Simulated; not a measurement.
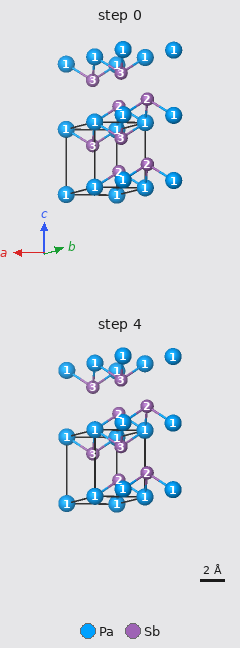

The structure of a crystal of PaSb2 (built on the CdI2 type) before (top) and after (bottom) a relaxation, at one scale.

A ball-and-stick model of the cell of the calculation, repeated 1 × 2 × 2 with one cell outlined, seen from a free direction.

Level of theory: DFT PBEsol, scalar-relativistic, plane waves, PAW.

Input
```yaml
crystal:
  lattice:
    - [4.388517723, 0.0, 0.0]
    - [-2.1942588615, 3.800567833, 0.0]
    - [0.0, 0.0, 5.7314641155]
  atoms:
    - { symbol: Pa, position: [0.0, 0.0, 0.0], spin: 0.05 }
    - { symbol: Sb, position: [0.3333333333, 0.6666666667, 0.2829609557] }
    - { symbol: Sb, position: [0.6666666667, 0.3333333333, 0.7170390443] }
basis:
  ecutwfc: 420
  ecutrho_ratio: 4
kpoints:
  mp_grid: { grid: [8, 8, 6] }
hamiltonian:
  xc: pbesol
scf:
  occupations: { method: gaussian, width: 0.05 }
  lower_state_search: "off"
output:
  forces: true
  stress: true
  eigenvalues: true
  populations: true
magnetization:
  spin_polarized: true
relax:
  f_tol: 0.01
  max_steps: 40
  cell: { stress_tol: 0.1, fix: [volume] }
checkpoint:
  read: start.run
  write: ck
  compress: false
  write_wavefunctions: false
  write_every: 100000
```

Command:
```bash
dft run input.yaml --threads 4 --pin off --max-ram 4096MiB --backend cpu --events-out ev --progress --plain --runs-dir out
```

**Summarise the run.**

Over 3 accepted moves (4 points after the start) the energy falls by 2.8 meV per cell of the calculation. Largest force component: 0.032 eV/Å at the start, 0.0042 eV/Å at the end. Pressure: 0.12 GPa at the start and −0.15 GPa at the end. The SCF was repeated once at an unchanged geometry on a basis and grid sized afresh for the cell, which shifted the energy by less than 0.05 meV per cell of the calculation at most. The largest moves relative to the cell, 0.017 Å, are those of Sb2 and Sb3. Sb3 goes along −c. Pa stays in place. The drawn cell changes at constant volume: a = b 4.389 → 4.342 Å (−1.1 %), c 5.731 → 5.854 Å (+2.1 %). Near-neighbour distances that change, for instance: Pa1–Sb2 3.008 → 3.014 Å. The space group stays P-3m1 (No. 164). The program noted that the starting moments weren't kept. Cost: 17 s on 4 threads of Arm Neoverse V2, on a shared host, peak memory 0.57 GiB.
